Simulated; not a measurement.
# GeCl2 (built on the sites of a database entry of GeI2): a soft mode frozen in, part 2 of 2

Which phase does GeCl2 (built on the sites of a database entry of GeI2) fall into along its unstable mode, and how much energy does it gain?

DFT PBEsol, scalar-relativistic, plane waves, PAW.

So far. Step 4 (The mode frozen in, largest atomic shift 0.32 Å): The run ends at a pressure of 0.55 GPa, with forces up to 0.23 eV/Å. Step 5 (Energy along the mode, all amplitudes (two of the runs …): The lowest of the steps tried is at 0.32 Å, 2.50 meV/atom below the parent; the bottom of the well need not coincide with a step.

The structure was built from a prototype and need not be the compound's stable phase.

## Step 6: Relaxing from the distorted cell

Starting from the lowest point found, all atoms and the cell are let go, so that strain and other modes of the same symmetry can join in.

input.yaml

```yaml
crystal:
  lattice:
    - [-3.7024191924, -3.0466e-06, 0.0]
    - [0.0, 0.0, -7.3641441205]
    - [-1.851201681, -9.6191687515, 0.0]
  atoms:
    - { symbol: Ge, position: [0.3027502547, 0.0, 0.3333333333] }
    - { symbol: Ge, position: [0.0231665215, 0.0, 0.0] }
    - { symbol: Ge, position: [0.6740821144, 0.0, 0.6666666667] }
    - { symbol: Cl, position: [0.7652401916, 0.7784488143, 0.4444444444] }
    - { symbol: Cl, position: [0.3705516003, 0.7784488143, 0.1111111111] }
    - { symbol: Cl, position: [0.1975410866, 0.7784488143, 0.7777777778] }
    - { symbol: Cl, position: [0.7652401916, 0.2215511857, 0.4444444444] }
    - { symbol: Cl, position: [0.3705516003, 0.2215511857, 0.1111111111] }
    - { symbol: Cl, position: [0.1975410866, 0.2215511857, 0.7777777778] }
kpoints:
  mp_grid: { grid: [6, 4, 6] }
hamiltonian:
  xc: pbesol
scf:
  occupations: { method: fixed }
output:
  forces: true
  stress: true
  eigenvalues: true
relax:
  adjacent_minimum: "off"
  f_tol: 0.002
  max_steps: 120
  cell: { stress_tol: 0.03 }
```

Launch:

```console
$ dft run input.yaml --threads 4 --pin off --max-ram 7168MiB --backend cpu --events-out ev --progress --plain --runs-dir out
```

Numbers of over 12 decimals in the logs are rounded to 6 here.

Output:

```text
[...]
Crystal: 9 atoms, lattice volume = 262.268 Å³
Basis set: ecut = 420 eV, 5139 PW (Γ), exchange–correlation on 50×100×144 points (8 copies of the dense FFT grid, shifted against one another)
Bands: 51, of which v1, the nominal top of the filled ones, is band 42 counted from 1 (41 counted from 0)
Symmetry: 2 space group operations
[...]
k-points: 60 of 144 (time reversal used)
[...]
SCF iter   1: F=—  HF=-19131.133092 eV  |F-HF|=—  |Δ(HF+E_count)|=         —  Δρ=4.75e-3  dr2=9.60e-2  ethr=1.77e-3  ⟨swp⟩=5.0  Hψ=10572  notcnv=0  defer=391
[...]
SCF iter   8: F=-19131.107482 eV  HF=-19131.107482 eV  |F-HF|=3.75e-9  |Δ(HF+E_count)|=   2.42e-7  Δρ=2.23e-6  dr2=2.47e-8  ethr=1.19e-10  ⟨swp⟩=11.2  Hψ=14117  notcnv=0
SCF 1 converged in 8 iterations: F = -19131.107482 eV  dr2 = 2.47e-8
[...]
relax step   1: F+E_penalty+E_count = -19131.10748197 eV  Δ(F+E_penalty+E_count) = +0.000e0 eV  max|allowed force component| = 1.790e-1 eV/Å  Δτ_max = 0.0000 Å  P = +0.550 GPa  Ω = 262.268 Å³  (8 SCF iters, dr2 threshold 1.00e-7 eV, accepted)
Crystal: 9 atoms, lattice volume = 268.675 Å³
Basis set: ecut = 420 eV, 5267 PW (Γ), exchange–correlation on 50×100×144 points (8 copies of the dense FFT grid, shifted against one another)
[...]
iter 1 solved again at ethr=1.19e-4 eV; its pass at ethr=3.10e-3 eV (dr2=9.96e-2 eV) is discarded
[...]
SCF iter   7: F=-19131.143283 eV  HF=-19131.143282 eV  |F-HF|=3.82e-7  |Δ(HF+E_count)|=   3.60e-6  Δρ=7.14e-6  dr2=3.19e-7  ethr=1.07e-9  ⟨swp⟩=10.0  Hψ=14717  notcnv=0
SCF 2 converged in 7 iterations: F = -19131.143283 eV  dr2 = 3.19e-7
relax step   2: F+E_penalty+E_count = -19131.14328287 eV  Δ(F+E_penalty+E_count) = -3.580e-2 eV  max|allowed force component| = 9.915e-2 eV/Å  Δτ_max = 0.1162 Å  P = -0.179 GPa  Ω = 268.675 Å³  energy of the carried Pulay correction = -2.968e-4 eV  (7 SCF iters, dr2 threshold 9.00e-7 eV, accepted)
Crystal: 9 atoms, lattice volume = 268.151 Å³
Basis set: ecut = 420 eV, 5271 PW (Γ), exchange–correlation on 50×100×144 points (8 copies of the dense FFT grid, shifted against one another)
[...]
SCF iter   6: F=-19131.153532 eV  HF=-19131.153532 eV  |F-HF|=1.12e-7  |Δ(HF+E_count)|=   5.81e-7  Δρ=1.02e-5  dr2=4.40e-7  ethr=7.31e-10  ⟨swp⟩=10.5  Hψ=14609  notcnv=0
SCF 3 converged in 6 iterations: F = -19131.153532 eV  dr2 = 4.40e-7
[...]
relax step   3: F+E_penalty+E_count = -19131.15353220 eV  Δ(F+E_penalty+E_count) = -1.025e-2 eV  max|allowed force component| = 1.646e-1 eV/Å  Δτ_max = 0.0784 Å  P = -0.271 GPa  Ω = 268.151 Å³  energy of the carried Pulay correction = -2.728e-4 eV  (6 SCF iters, dr2 threshold 6.14e-7 eV, accepted)
[... from here on, the SCF cycles and remarks between the steps are left out ...]
relax step   4: F+E_penalty+E_count = -19131.17746227 eV  Δ(F+E_penalty+E_count) = -2.393e-2 eV  max|allowed force component| = 2.501e-1 eV/Å  Δτ_max = 0.1950 Å  P = -0.260 GPa  Ω = 267.755 Å³  energy of the carried Pulay correction = -2.546e-4 eV  (7 SCF iters, dr2 threshold 9.00e-7 eV, accepted)
relax step   5: F+E_penalty+E_count = -19131.19286879 eV  Δ(F+E_penalty+E_count) = -1.541e-2 eV  max|allowed force component| = 2.133e-1 eV/Å  Δτ_max = 0.1957 Å  P = -0.201 GPa  Ω = 268.027 Å³  energy of the carried Pulay correction = -2.671e-4 eV  (7 SCF iters, dr2 threshold 9.00e-7 eV, accepted)
relax step   6: F+E_penalty+E_count = -19131.20506673 eV  Δ(F+E_penalty+E_count) = -1.220e-2 eV  max|allowed force component| = 1.129e-1 eV/Å  Δτ_max = 0.0577 Å  P = -0.015 GPa  Ω = 268.445 Å³  energy of the carried Pulay correction = -2.862e-4 eV  (7 SCF iters, dr2 threshold 9.00e-7 eV, accepted)
relax step   7: F+E_penalty+E_count = -19131.20778477 eV  Δ(F+E_penalty+E_count) = -2.718e-3 eV  max|allowed force component| = 3.101e-1 eV/Å  Δτ_max = 0.1027 Å  P = +0.054 GPa  Ω = 269.781 Å³  energy of the carried Pulay correction = -3.473e-4 eV  (7 SCF iters, dr2 threshold 7.96e-7 eV, accepted)
relax step   8: F+E_penalty+E_count = -19131.23126143 eV  Δ(F+E_penalty+E_count) = -2.348e-2 eV  max|allowed force component| = 2.957e-1 eV/Å  Δτ_max = 0.1184 Å  P = +0.310 GPa  Ω = 272.006 Å³  energy of the carried Pulay correction = -4.482e-4 eV  (6 SCF iters, dr2 threshold 9.00e-7 eV, accepted)
relax step   9: F+E_penalty+E_count = -19131.27575388 eV  Δ(F+E_penalty+E_count) = -4.449e-2 eV  max|allowed force component| = 1.313e-1 eV/Å  Δτ_max = 0.1959 Å  P = +0.181 GPa  Ω = 276.182 Å³  energy of the carried Pulay correction = -6.355e-4 eV  (8 SCF iters, dr2 threshold 9.00e-7 eV, accepted)
relax step  10: F+E_penalty+E_count = -19131.28777401 eV  Δ(F+E_penalty+E_count) = -1.202e-2 eV  max|allowed force component| = 7.561e-2 eV/Å  Δτ_max = 0.1604 Å  P = +0.099 GPa  Ω = 285.845 Å³  energy of the carried Pulay correction = -1.058e-3 eV  (7 SCF iters, dr2 threshold 9.00e-7 eV, accepted)
relax step  11: F+E_penalty+E_count = -19131.14321704 eV  Δ(F+E_penalty+E_count) = +1.446e-1 eV  max|allowed force component| = 5.911e-1 eV/Å  Δτ_max = 0.1975 Å  P = -1.290 GPa  Ω = 293.645 Å³  energy of the carried Pulay correction = -1.388e-3 eV  (8 SCF iters, dr2 threshold 3.57e-7 eV, rejected (line search))
relax step  12: F+E_penalty+E_count = -19131.29370513 eV  Δ(F+E_penalty+E_count) = -5.931e-3 eV  max|allowed force component| = 3.188e-2 eV/Å  Δτ_max = 0.0578 Å  P = +0.029 GPa  Ω = 282.779 Å³  energy of the carried Pulay correction = -9.255e-4 eV  (13 SCF iters, accepted)
relax step  13: F+E_penalty+E_count = -19131.29062743 eV  Δ(F+E_penalty+E_count) = +3.078e-3 eV  max|allowed force component| = 1.292e-1 eV/Å  Δτ_max = 0.0956 Å  P = -0.160 GPa  Ω = 277.350 Å³  energy of the carried Pulay correction = -6.874e-4 eV  (8 SCF iters, dr2 threshold 6.35e-8 eV, rejected (line search))
relax step  14: F+E_penalty+E_count = -19131.29465257 eV  Δ(F+E_penalty+E_count) = -9.474e-4 eV  max|allowed force component| = 2.550e-2 eV/Å  Δτ_max = 0.0466 Å  P = -0.009 GPa  Ω = 279.621 Å³  energy of the carried Pulay correction = -7.876e-4 eV  (11 SCF iters, accepted)
relax step  15: F+E_penalty+E_count = -19131.29572503 eV  Δ(F+E_penalty+E_count) = -1.072e-3 eV  max|allowed force component| = 2.032e-2 eV/Å  Δτ_max = 0.0294 Å  P = -0.020 GPa  Ω = 278.766 Å³  energy of the carried Pulay correction = -7.500e-4 eV  (7 SCF iters, dr2 threshold 4.06e-8 eV, accepted)
[...]
relax step  27: F+E_penalty+E_count = -19131.30225439 eV  Δ(F+E_penalty+E_count) = -5.537e-3 eV  max|allowed force component| = 6.594e-4 eV/Å  Δτ_max = 0.0000 Å  P = +0.044 GPa  Ω = 276.623 Å³  stress off target by 1.14e-1 GPa  SCF on the basis re-selected at this cell (its energy is not comparable with the rows above)  (10 SCF iters)
relax step  28: F+E_penalty+E_count = -19131.30265896 eV  Δ(F+E_penalty+E_count) = -4.046e-4 eV  max|allowed force component| = 7.036e-3 eV/Å  Δτ_max = 0.0021 Å  P = +0.027 GPa  Ω = 276.986 Å³  energy of the carried Pulay correction = -1.879e-5 eV  (5 SCF iters, dr2 threshold 3.27e-8 eV, accepted)
relax step  29: F+E_penalty+E_count = -19131.30305911 eV  Δ(F+E_penalty+E_count) = -4.001e-4 eV  max|allowed force component| = 1.817e-2 eV/Å  Δτ_max = 0.0095 Å  P = -0.013 GPa  Ω = 277.708 Å³  energy of the carried Pulay correction = -5.702e-5 eV  (7 SCF iters, dr2 threshold 1.29e-8 eV, accepted)
relax step  30: F+E_penalty+E_count = -19131.30369860 eV  Δ(F+E_penalty+E_count) = -6.395e-4 eV  max|allowed force component| = 1.445e-2 eV/Å  Δτ_max = 0.0157 Å  P = +0.023 GPa  Ω = 278.696 Å³  energy of the carried Pulay correction = -1.119e-4 eV  (7 SCF iters, dr2 threshold 2.06e-8 eV, accepted)
relax step  31: F+E_penalty+E_count = -19131.30393128 eV  Δ(F+E_penalty+E_count) = -2.327e-4 eV  max|allowed force component| = 4.898e-3 eV/Å  Δτ_max = 0.0170 Å  P = +0.010 GPa  Ω = 279.662 Å³  energy of the carried Pulay correction = -1.679e-4 eV  (7 SCF iters, dr2 threshold 1.30e-8 eV, accepted)
relax step  32: F+E_penalty+E_count = -19131.30396152 eV  Δ(F+E_penalty+E_count) = -3.024e-5 eV  max|allowed force component| = 1.023e-2 eV/Å  Δτ_max = 0.0080 Å  P = -0.011 GPa  Ω = 280.505 Å³  energy of the carried Pulay correction = -2.180e-4 eV  (8 SCF iters, dr2 threshold 2.54e-9 eV, accepted)
relax step  33: F+E_penalty+E_count = -19131.30396602 eV  Δ(F+E_penalty+E_count) = -4.502e-6 eV  max|allowed force component| = 1.266e-2 eV/Å  Δτ_max = 0.0182 Å  P = -0.022 GPa  Ω = 282.033 Å³  energy of the carried Pulay correction = -3.140e-4 eV  (8 SCF iters, dr2 threshold 6.54e-9 eV, accepted)
relax step  34: F+E_penalty+E_count = -19131.30393348 eV  Δ(F+E_penalty+E_count) = +3.254e-5 eV  max|allowed force component| = 2.822e-2 eV/Å  Δτ_max = 0.0196 Å  P = -0.012 GPa  Ω = 282.274 Å³  energy of the carried Pulay correction = -3.302e-4 eV  (8 SCF iters, dr2 threshold 1.00e-8 eV, rejected (line search))
relax step  35: F+E_penalty+E_count = -19131.30411748 eV  Δ(F+E_penalty+E_count) = -1.515e-4 eV  max|allowed force component| = 1.922e-2 eV/Å  Δτ_max = 0.0095 Å  P = +0.007 GPa  Ω = 281.616 Å³  energy of the carried Pulay correction = -2.875e-4 eV  (10 SCF iters, accepted)
relax step  36: F+E_penalty+E_count = -19131.30414933 eV  Δ(F+E_penalty+E_count) = -3.184e-5 eV  max|allowed force component| = 2.137e-2 eV/Å  Δτ_max = 0.0268 Å  P = -0.045 GPa  Ω = 281.988 Å³  energy of the carried Pulay correction = -3.110e-4 eV  (7 SCF iters, dr2 threshold 2.31e-8 eV, accepted)
relax step  37: F+E_penalty+E_count = -19131.30457186 eV  Δ(F+E_penalty+E_count) = -4.225e-4 eV  max|allowed force component| = 5.881e-3 eV/Å  Δτ_max = 0.0118 Å  P = -0.015 GPa  Ω = 279.936 Å³  energy of the carried Pulay correction = -1.842e-4 eV  (7 SCF iters, dr2 threshold 2.85e-8 eV, accepted)
relax step  38: F+E_penalty+E_count = -19131.30465509 eV  Δ(F+E_penalty+E_count) = -8.323e-5 eV  max|allowed force component| = 2.370e-3 eV/Å  Δτ_max = 0.0064 Å  P = -0.002 GPa  Ω = 280.010 Å³  energy of the carried Pulay correction = -1.888e-4 eV  (7 SCF iters, dr2 threshold 2.51e-9 eV, accepted)
relax step  39: F+E_penalty+E_count = -19131.30466652 eV  Δ(F+E_penalty+E_count) = -1.143e-5 eV  max|allowed force component| = 1.523e-3 eV/Å  Δτ_max = 0.0060 Å  P = +0.003 GPa  Ω = 280.119 Å³  energy of the carried Pulay correction = -1.955e-4 eV  (8 SCF iters, dr2 threshold 3.51e-10 eV, accepted)
relax step  40: F+E_penalty+E_count = -19131.30468199 eV  Δ(F+E_penalty+E_count) = -1.547e-5 eV  max|allowed force component| = 3.214e-3 eV/Å  Δτ_max = 0.0063 Å  P = +0.008 GPa  Ω = 280.010 Å³  energy of the carried Pulay correction = -1.892e-4 eV  (9 SCF iters, accepted)
relax step  41: F+E_penalty+E_count = -19131.30469289 eV  Δ(F+E_penalty+E_count) = -1.090e-5 eV  max|allowed force component| = 1.104e-3 eV/Å  Δτ_max = 0.0034 Å  P = +0.003 GPa  Ω = 279.945 Å³  energy of the carried Pulay correction = -1.853e-4 eV  (7 SCF iters, dr2 threshold 6.46e-10 eV, accepted)
[...]
SCF iter   9: F=-19131.304891 eV  HF=-19131.304891 eV  |F-HF|=7.28e-12  |Δ(HF+E_count)|=  2.51e-10  Δρ=2.21e-8  dr2=3.20e-12  ethr=1.00e-12  ⟨swp⟩=11.3  Hψ=14413  notcnv=0
SCF 42 converged in 9 iterations: F = -19131.304891 eV  dr2 = 3.20e-12
relax step  42: F+E_penalty+E_count = -19131.30489107 eV  Δ(F+E_penalty+E_count) = -1.982e-4 eV  max|allowed force component| = 1.106e-3 eV/Å  Δτ_max = 0.0000 Å  P = +0.003 GPa  Ω = 279.945 Å³  stress off target by 7.44e-3 GPa  SCF on the basis re-selected at this cell (its energy is not comparable with the rows above)  (9 SCF iters)
[...]
SCF converged after 9 iterations
Free energy (F): -19131.304891 eV
[...]
Internal energy: -19131.304891 eV  (E = F + TS)
E sigma→0 (E₀):  -19131.304891 eV
Fermi energy:    1.172536 eV
[...]
--- Forces (eV/Å), atoms counted from 1 ---
  atom   1  Ge     0.00051231     0.00048412     0.00000000
  atom   2  Ge    -0.00041126    -0.00031069     0.00000000
  atom   3  Ge    -0.00013429    -0.00031541     0.00000000
  atom   4  Cl    -0.00013859    -0.00008075    -0.00015980
  atom   5  Cl     0.00001372    -0.00095454     0.00073305
  atom   6  Cl     0.00014131     0.00110627     0.00099438
  atom   7  Cl    -0.00013859    -0.00008075     0.00015980
  atom   8  Cl     0.00001372    -0.00095454    -0.00073305
  atom   9  Cl     0.00014131     0.00110627    -0.00099438
  max |Σ_I F_I| component: 3.50e-7 eV/Å
--- Stress (GPa, compression-positive) ---
        0.000311       0.002233       0.000000
        0.002233       0.006736       0.000000
        0.000000       0.000000       0.000974
  P = ⅓ Tr σ = 0.0027 GPa (0.027 kbar)
--- Band table (eV; the first three rows and the last of 60) ---
  k-point 0: bands = [... 38 lower, 0.3388, 0.4880, 0.7096, 1.0461, 4.2798, 4.4032, 4.8123, 4.8289, ... 5 higher]
  k-point 1: bands = [... 38 lower, 0.3359, 0.4143, 0.6855, 1.0178, 4.3780, 4.4927, 4.8662, 4.9464, ... 5 higher]
  k-point 2: bands = [... 38 lower, 0.3888, 0.4553, 0.6722, 0.9558, 4.6057, 4.7267, 4.9731, 5.2322, ... 5 higher]
  k-point 59: bands = [... 38 lower, 0.0729, 0.4294, 0.6957, 1.1524, 4.2067, 4.4755, 4.5801, 5.0160, ... 5 higher]
--- Relaxed structure (40 steps of the walk, 33 accepted, 2 SCFs on fresh bases) ---
  F+E_penalty+E_count = -19131.30489107 eV   max|allowed force component| = 1.106e-3 eV/Å   (the final SCF, on the basis selected at the relaxed cell)
  cell:  # Å, volume = 279.9449 Å³
    - [-3.898673, -0.376858, 1.8427267431677768e-17]
    - [3.6651927436533896e-17, 8.321879988746629e-17, -7.303925]
    - [-2.928427, -10.114109, 1.17915371411592e-16]
  atoms:
    - { symbol: Ge, position: [0.219582, 5.72069338144942e-18, 0.285747] }
    - { symbol: Ge, position: [-0.015817, 2.962710505095864e-18, -0.037136] }
    - { symbol: Ge, position: [0.863402, -1.0101871200143269e-17, 0.641039] }
    - { symbol: Cl, position: [0.825873, 0.783714, 0.462873] }
    - { symbol: Cl, position: [0.069978, 0.780158, 0.130156] }
    - { symbol: Cl, position: [0.403897, 0.780074, 0.795479] }
    - { symbol: Cl, position: [0.825873, 0.216286, 0.462873] }
    - { symbol: Cl, position: [0.069978, 0.219842, 0.130156] }
    - { symbol: Cl, position: [0.403897, 0.219926, 0.795479] }
```

Run time: 17 min. Hardware: 4 threads of Arm Neoverse V1, shared host; peak memory 1.1 GiB.

Step by step (22 of 42):

```csv
step,energy less that of the first step (eV),largest force component (eV/Å),pressure (GPa),volume (Å³)
1,0.0000,0.1790,0.55,262.27
3,-0.0461,0.1646,-0.27,268.15
5,-0.0854,0.2133,-0.20,268.03
7,-0.1003,0.3101,0.05,269.78
9,-0.1683,0.1313,0.18,276.18
11,-0.0357,0.5911,-1.29,293.65
13,-0.1831,0.1292,-0.16,277.35
15,-0.1882,0.0203,-0.02,278.77
17,-0.1888,0.0091,0.00,277.66
19,-0.1882,0.0519,0.04,276.12
21,-0.1891,0.0146,0.03,277.03
22,-0.1892,0.0023,0.00,276.86
24,-0.1892,0.0033,0.00,276.69
26,-0.1892,0.0011,0.00,276.62
28,-0.1952,0.0070,0.03,276.99
30,-0.1962,0.0144,0.02,278.70
32,-0.1965,0.0102,-0.01,280.50
34,-0.1965,0.0282,-0.01,282.27
36,-0.1967,0.0214,-0.05,281.99
38,-0.1972,0.0024,0.00,280.01
40,-0.1972,0.0032,0.01,280.01
42*,-0.1974,0.0011,0.00,279.94
```

Relaxation steps marked * repeat the geometry before them on a plane-wave basis chosen anew for their cell, so energy and pressure can jump there. Other such steps can lie between the rows shown. Relaxation steps 11, 13, 19, 21, 23, 25, 34 were tried and not accepted.

The run keeps the 2 symmetry operations that it works with, so distortions that break them were not tested.

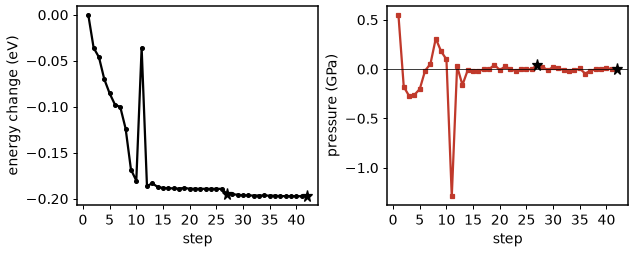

Energy and pressure along the relaxation. Stars mark steps on a basis chosen anew.

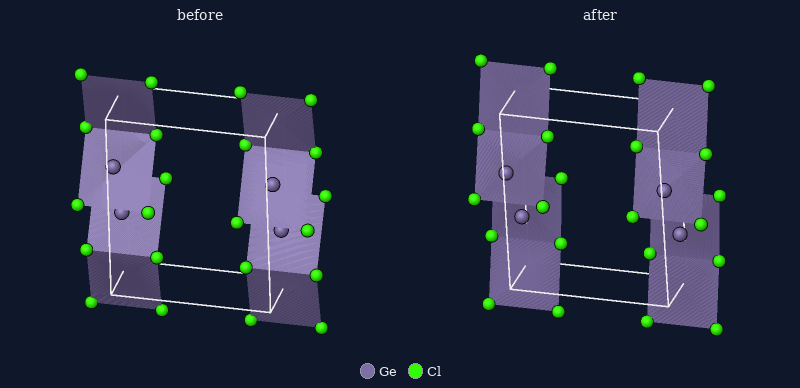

The structure before and after the relaxation, drawn at the same scale.

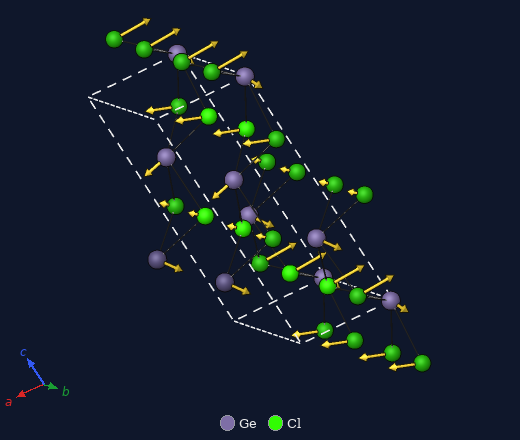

Displacements in the relaxation, exaggerated, measured against the changing cell; the longest in the cell stands for 1.12 Å. Some periodic images of atoms are drawn too.

```csv
cell as run,before,after,change
a (Å),3.702,3.917,+5.8 %
b (Å),7.364,7.304,-0.8 %
c (Å),9.796,10.530,+7.5 %
β (°),79.11,68.33,-13.6 %
volume (Å³/atom),29.14,31.10,+6.7 %
```

The atoms that moved most (Å, as changes of fractional coordinates times the final cell):

```csv
atom,dx,dy,dz,length
Cl8,1.116,-0.079,0.012,1.119
Cl5,1.116,-0.079,-0.012,1.119
Cl6,-0.856,-0.257,-0.012,0.894
Cl9,-0.856,-0.257,0.012,0.894
Ge1,0.464,0.513,0.000,0.691
Ge3,-0.663,0.188,0.000,0.689
Ge2,0.261,0.390,0.000,0.469
Cl4,-0.290,-0.209,-0.038,0.360
```

The relaxed structure:

```xyz
9
Lattice="-3.8987 -0.3769 0.0000 0.0000 0.0000 -7.3039 -2.9284 -10.1141 0.0000" Properties=species:S:1:pos:R:3 pbc="T T T"
Ge   -1.6929   -2.9728    0.0000
Ge    0.1704    0.3816    0.0000
Ge   -5.2434   -6.8089    0.0000
Cl   -4.5753   -4.9928   -5.7242
Cl   -0.6540   -1.3428   -5.6982
Cl   -3.9042   -8.1978   -5.6976
Cl   -4.5753   -4.9928   -1.5797
Cl   -0.6540   -1.3428   -1.6057
Cl   -3.9042   -8.1978   -1.6063
```

Numbers from this step:

* pressure: 0.002674 GPa
* gap on the k-mesh: 2.696 eV
* volume per atom: 31.10 Å³

The distorted start has space group Pm; the relaxation ends in Pm.

## Step 7: The phases reached

The phases reached along the modes that were followed are set side by side.

Energies are those of the first relaxation, on the mesh of the frozen mode; space group, volume and gap are those of the last relaxation. Phases, by row:

```csv
mode frozen in,space group,energy from parent (meV/atom),volume (Å³/atom),gap on mesh (eV),lowest zone-centre optical mode (cm⁻¹),largest shift (Å)
parent,P-6m2,0,29.14,2.638,–,–
"q = (0.333, 0.333, 0), 117i cm⁻¹",P-3m1,-102.1,32.22,2.348,–,1.188
"q = (0, 0.333, 0), 44i cm⁻¹",Pm,-24.44,31.1,2.696,–,1.405
```

## Step 8: Summary of results

| Item | Value |
| --- | --- |
| unstable mode of the parent | q = (0, 0.333, 0), 44i cm⁻¹ |
| depth at the lowest point sampled | 2.50 meV/atom |
| largest atomic shift at that point | 0.32 Å |
| space group reached (within 0.01 Å) | Pm |
| energy gained over the parent (first relaxation, on the mesh of the frozen mode) | 24.4 meV/atom |
| volume per atom, phase reached | 31.1 Å³ |
| gap on the k-mesh, phase reached | 2.70 eV |

**Reading.** Along this mode the structure falls into Pm, 24.4 meV/atom below the parent. At the parent's cell the well is 2.502 meV/atom deep on the steps tried, with its lowest point at a shift of 0.32 Å. Relaxing atoms and cell changes the gain by +21.93 meV/atom against the lowest step (energies at zero smearing). Most of the total comes from this relaxation. The modes of the phase reached were not computed on this path. Of the 2 patterns followed to their end from this parent, this one ends 77.7 meV/atom above the lowest, P-3m1. Each path keeps the symmetry of its pattern, so a lower phase may lie along a pattern not tried. The q mesh is too sparse to interpolate, so only the solved wavevectors are given. The program warns that the interpolation holds no quadrupole term, so branches close to Γ can be off in this crystal. The starting cell was built on a prototype and not taken from a measurement, so the phase need not exist.

[Logs are printed without paths, hosts, clocks, repeated set-up lines and the standing remarks that a program may print on its own settings, such as how far it seeks lower states.]

[Hosts, paths, dates, database ids (printed as entryN), source tags and the programs' standing remarks are cut or masked in the printed files.]
